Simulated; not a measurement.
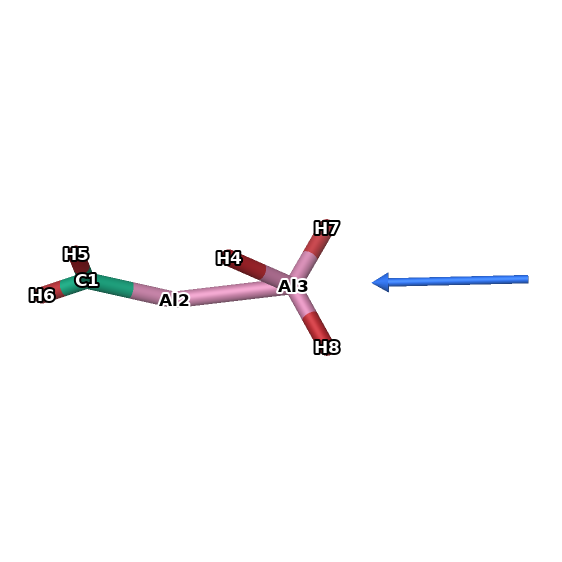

The arrow beside the molecule shows the direction of the dipole moment, from the negative to the positive end (its length means nothing). State: neutral, doublet. The geometry was computed by an optimisation with PBE0-D4/def2-TZVP. No frequency run is at hand to confirm it as a minimum. Properties computed with UKS PBE0-D4/def2-TZVP.

Q: How large is the dipole moment?

A: 2.71 D; it points from the side of H7, H8 to the side of H6 (the outermost atoms at the two ends).

A run of the PBE0-D4/def2-TZVP calculation behind this (8 atoms in its input) took 72 s of wall time on 2 threads of Arm Neoverse V2. The host was shared, and the program was a development build.
